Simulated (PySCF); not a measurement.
Geometry relaxation, with input and output: C6H10OSi

- system: C6H10OSi, SMILES COC1=C[C@@H]([SiH3])C=C1
- method: B3LYP-D3(BJ)/def2-SVP geometry optimisation from the GFN2-xTB point and Hessian, gas phase (PySCF 2.14.0)

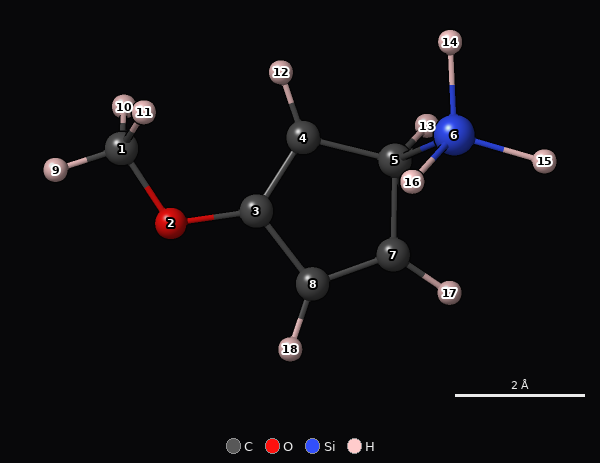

The structure as given in the input (ball-and-stick view, seen at a tilt; atoms are numbered from 1 in the order of the input).

**The input**
```
{"job": {"xc": "B3LYP", "basis": "def2-SVP", "kind": "refine"}, "charge": 0, "multiplicity": 1}
C      2.769739     1.045462    -0.041000
O      2.141222     0.130791    -0.902163
C      0.916426    -0.311560    -0.507817
C      0.186501    -0.012949     0.590932
C     -1.112039    -0.721458     0.506096
Si    -2.467362     0.598648     0.169801
C     -0.975931    -1.542085    -0.714200
C      0.192704    -1.260968    -1.317692
H      3.722592     1.296884    -0.503943
H      2.947579     0.604109     0.945666
H      2.169595     1.954180     0.079522
H      0.443649     0.641941     1.401842
H     -1.385778    -1.279624     1.399435
H     -2.533429     1.489393     1.331326
H     -3.754300    -0.081366     0.007444
H     -2.111717     1.342956    -1.034564
H     -1.730943    -2.226800    -1.054576
H      0.572733    -1.661237    -2.239190
```

The first line tells a small driver script what to run in PySCF; the rest is the geometry in Å.

Command:
```bash
OMP_NUM_THREADS=1 python <driver script> task.json out
```

**Log**
```
step      E/eV     max force
  0    -16301.16180   1.0885
  1    -16301.24988   0.1742
  2    -16301.25234   0.0423
  3    -16301.25262   0.0076
```

**Trajectory as extended XYZ (Å, eV, eV/Å), 4 frames, from step=0 to step=3**
```
18
Properties=species:S:1:pos:R:3:forces:R:3 step=0 energy=-16301.16180
C     2.7697    1.0455   -0.0410   -0.0310  -0.1300  -0.1890
O     2.1412    0.1308   -0.9022   -0.6170  -0.3090   0.0400
C     0.9164   -0.3116   -0.5078    0.9770   0.2170  -0.4280
C     0.1865   -0.0129    0.5909   -0.0560   0.3860   0.5920
C    -1.1120   -0.7215    0.5061   -0.0740   0.3390  -0.2000
Si   -2.4674    0.5986    0.1698    0.4860  -0.5460   0.2470
C    -0.9759   -1.5421   -0.7142   -0.3650  -0.2030   0.0020
C     0.1927   -1.2610   -1.3177    0.2740  -0.0790  -0.2570
H     3.7226    1.2969   -0.5039    0.3140   0.1360  -0.0690
H     2.9476    0.6041    0.9457    0.0580  -0.0990   0.3130
H     2.1696    1.9542    0.0795   -0.1600   0.2760   0.0670
H     0.4436    0.6419    1.4018    0.2010   0.3810   0.3760
H    -1.3858   -1.2796    1.3994   -0.2410  -0.2370   0.4360
H    -2.5334    1.4894    1.3313   -0.0980   0.3680   0.3780
H    -3.7543   -0.0814    0.0074   -0.5420  -0.1630  -0.0800
H    -2.1117    1.3430   -1.0346    0.1050   0.2740  -0.4350
H    -1.7309   -2.2268   -1.0546   -0.3960  -0.3870  -0.2540
H     0.5727   -1.6612   -2.2392    0.1660  -0.2240  -0.5400
18
Properties=species:S:1:pos:R:3:forces:R:3 step=1 energy=-16301.24988
C     2.7982    1.0355   -0.0455    0.0120   0.0250   0.0540
O     2.1646    0.0976   -0.8874    0.0980   0.0600   0.0060
C     0.9463   -0.3225   -0.5037   -0.0630  -0.0050   0.0130
C     0.1991    0.0145    0.5910    0.0090   0.0210  -0.0010
C    -1.1119   -0.7047    0.4881   -0.0770  -0.0530   0.1470
Si   -2.5019    0.5793    0.2064   -0.0230   0.1040  -0.0900
C    -0.9721   -1.5466   -0.7404   -0.0120  -0.0200  -0.0330
C     0.2231   -1.2864   -1.3262   -0.0290  -0.0140  -0.0360
H     3.7691    1.2792   -0.4975   -0.0190  -0.0190  -0.0130
H     2.9627    0.6206    0.9672   -0.0150   0.0070  -0.0460
H     2.1981    1.9600    0.0501    0.0080  -0.0370  -0.0120
H     0.4611    0.7046    1.3908   -0.0080  -0.0150  -0.0130
H    -1.3910   -1.2840    1.3898    0.0140   0.0270  -0.0460
H    -2.6088    1.5014    1.3776    0.0490  -0.0370   0.0080
H    -3.8333   -0.0799    0.0351    0.0420  -0.0530   0.0090
H    -2.1848    1.3680   -1.0172   -0.0010  -0.0080   0.0180
H    -1.7405   -2.2310   -1.1037    0.0180   0.0160   0.0090
H     0.6133   -1.6993   -2.2574   -0.0030   0.0030   0.0250
18
Properties=species:S:1:pos:R:3:forces:R:3 step=2 energy=-16301.25234
C     2.7873    1.0426   -0.0439   -0.0020   0.0020  -0.0070
O     2.1507    0.1126   -0.8917    0.0110   0.0000  -0.0090
C     0.9358   -0.3192   -0.5031    0.0060   0.0030   0.0090
C     0.1964    0.0049    0.6012    0.0090  -0.0160  -0.0110
C    -1.1139   -0.7158    0.5006    0.0030   0.0010  -0.0040
Si   -2.4805    0.5863    0.1890   -0.0160  -0.0210   0.0330
C    -0.9780   -1.5526   -0.7322    0.0080  -0.0060  -0.0020
C     0.2109   -1.2810   -1.3267    0.0080  -0.0080  -0.0110
H     3.7517    1.2946   -0.5045   -0.0050  -0.0030   0.0000
H     2.9623    0.6154    0.9601    0.0000  -0.0020   0.0060
H     2.1831    1.9614    0.0672    0.0010   0.0010   0.0000
H     0.4626    0.6882    1.4049   -0.0090  -0.0030  -0.0060
H    -1.4058   -1.2864    1.4011   -0.0070   0.0140  -0.0080
H    -2.5651    1.5051    1.3640   -0.0140   0.0000  -0.0140
H    -3.8060   -0.0861    0.0246    0.0020   0.0230   0.0010
H    -2.1521    1.3628   -1.0373    0.0040  -0.0070   0.0040
H    -1.7447   -2.2391   -1.0940    0.0060   0.0130   0.0070
H     0.5965   -1.6874   -2.2624   -0.0050   0.0090   0.0120
18
Properties=species:S:1:pos:R:3:forces:R:3 step=3 energy=-16301.25262
C     2.7906    1.0412   -0.0447    0.0010  -0.0010  -0.0010
O     2.1556    0.1087   -0.8908   -0.0070  -0.0030   0.0000
C     0.9390   -0.3201   -0.5034    0.0050   0.0000  -0.0010
C     0.1973    0.0069    0.5983   -0.0010   0.0030   0.0040
C    -1.1137   -0.7128    0.4978    0.0010   0.0010  -0.0030
Si   -2.4868    0.5845    0.1940    0.0050  -0.0050   0.0010
C    -0.9763   -1.5509   -0.7341   -0.0030   0.0000   0.0000
C     0.2141   -1.2824   -1.3267    0.0010   0.0020   0.0020
H     3.7576    1.2877   -0.5024    0.0000   0.0010   0.0010
H     2.9598    0.6184    0.9623    0.0010   0.0010   0.0000
H     2.1886    1.9623    0.0590    0.0000   0.0000   0.0000
H     0.4608    0.6930    1.4003    0.0010   0.0000  -0.0010
H    -1.4038   -1.2837    1.3984   -0.0010  -0.0020   0.0030
H    -2.5788    1.5004    1.3699    0.0000   0.0010  -0.0010
H    -3.8119   -0.0861    0.0253    0.0000   0.0010  -0.0010
H    -2.1574    1.3648   -1.0294   -0.0030   0.0030  -0.0010
H    -1.7440   -2.2355   -1.0962    0.0000  -0.0010  -0.0010
H     0.6007   -1.6901   -2.2608    0.0000  -0.0010  -0.0020
```

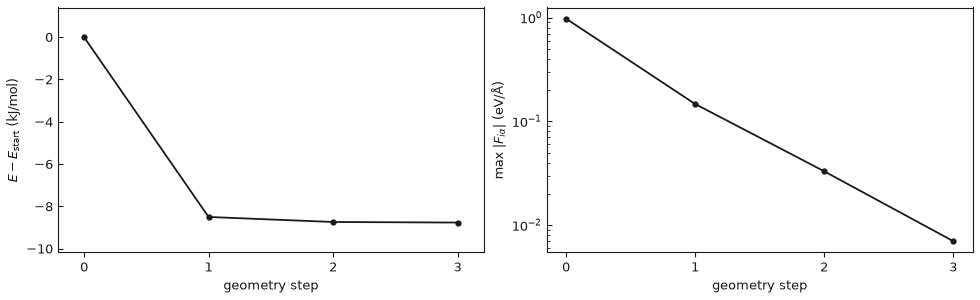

Progress of the relaxation, step by step (steps are counted from 0).

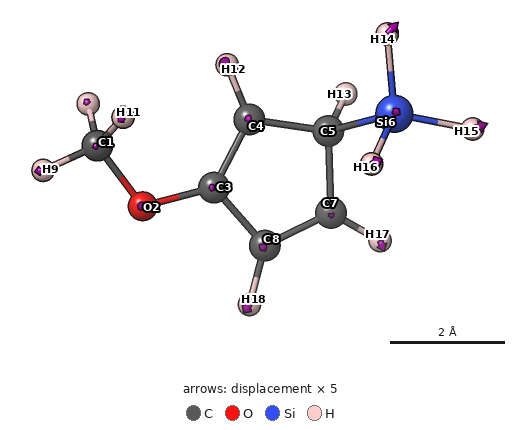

The starting structure with the displacements as pink arrows, magnified 5 times (ball-and-stick view, seen at a tilt). The two geometries are laid on each other by the best rigid fit. The energy falls by 8.76 kJ/mol in 3 geometry steps. Largest force component: 0.98 eV/Å at the start, 0.007 eV/Å at the end. The largest moves after the best rigid fit, 0.061 Å, are those of H14 and H15. By element the largest moves are H 0.061 Å, Si 0.034 Å, C 0.032 Å, O 0.029 Å. Among the contacts that change: Si6–H15 1.465 → 1.495 Å, Si6–H14 1.465 → 1.493 Å, C4–C5 1.482 → 1.499 Å, C5–H13 1.088 → 1.105 Å. (Atoms are counted from 1 in the order of the input.)

**Summary**

```csv
quantity,value
outcome,converged
total energy,−599.059990 hartree
hardware,"1 CPU thread, shared host"
wall time,81 s
peak memory,0.66 GiB
```

Hardware: one thread of Arm Neoverse V1. The machine was shared with other jobs.
